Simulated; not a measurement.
# Single-point calculation, with input and output: Sn2F (charge +1)

- system: Sn2F, charge +1, multiplicity 5
- method: UKS PBE with 5 % exact exchange/def2-TZVP

The geometry comes from this level: r2SCAN-D4/def2-TZVP.

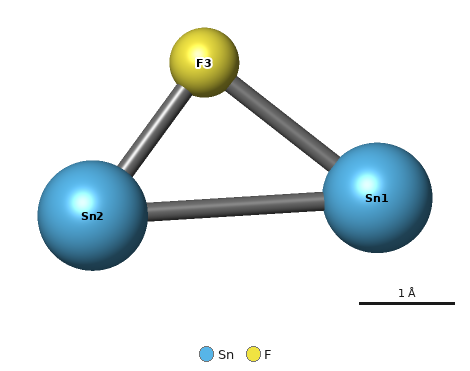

Figure 1. The structure as given in the input (ball-and-stick view, seen on its broad side; atoms are numbered from 1 in the order of the input). Sticks mark near contacts.

**Input file**
```yaml
crystal:
  periodic: [false, false, false]
  atoms:
    - {symbol: Sn, position_ang: [1.069110, 0.126064, -1.266502]}
    - {symbol: Sn, position_ang: [-1.430162, 0.341158, 0.414070]}
    - {symbol: F, position_ang: [0.361042, -0.467223, 0.852432]}
basis:
  gaussian: {orbitals: def2-TZVP, initial_orbitals: start.molden}
total_charge: 1
magnetization: {spin_polarized: true, initial_magnetization: 4}
hamiltonian: {xc: {text: "exchange = 0.95*pbe_x + 0.05*exact_x\ncorrelation = pbe_c"}}
scf: {omitted_lower_state_checks: [starts]}
output: {orbitals: {seedname: orbitals}}
```

Run on 4 threads of Arm Neoverse V2, 95 GiB of memory available, shared host.

Command:
```bash
dft run in.yaml --threads 4 --pin off --events-out ev --progress --plain --max-ram 3916MiB
```

**Output**
```
Functional definition: unnamed
  exchange = 0.95*pbe_x + 0.05*exact_x
  correlation = pbe_c
these checks for a lower state are left out or cut short: starts
932 factors; their error is unknown
mean field evaluation 1: about -14367.6646 eV, gradient 4.3e0 eV
mean field evaluation 2: about -14367.7402 eV, gradient 1.7e-1 eV
mean field evaluation 4: about -14367.7702 eV, gradient 1.7e-2 eV
mean field evaluation 8: about -14367.7702 eV, gradient 6.8e-5 eV
mean field -14367.77021496 eV, -528.0058165755 hartree, gradient 9.1e-6 eV, S^2 6.003705; 0 other end points of the search recorded, 0 dependent functions left out
reference -14367.77026266 eV, -528.0058183281 hartree; 28, 24 occupied and 103, 107 virtual orbitals, 932 factors
Total energy: -14367.77026266 eV, -528.0058183281 hartree
Checks for a lower state left out: starts
```

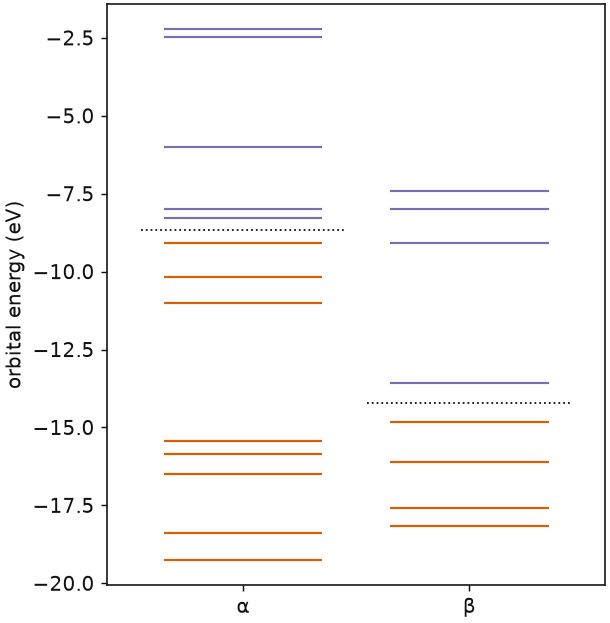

Figure 2. Orbital energies near the frontier for α and β spins; the dotted line parts filled from empty levels, and levels within 0.02 eV of each other stand side by side. α: highest filled −9.07 eV, lowest empty −8.27 eV, 0.80 eV apart; β: highest filled −14.82 eV, lowest empty −13.59 eV, 1.23 eV apart.

**Key numbers**

```csv
quantity,value
outcome,converged
total energy,−14367.7703 eV
⟨S²⟩,6.004
SCF solution under orbital rotations,stable
HOMO (either spin),−9.07 eV
LUMO (either spin),−13.59 eV
wall time,2.3 s (CPU time 8.3 s)
peak memory,0.31 GiB
```
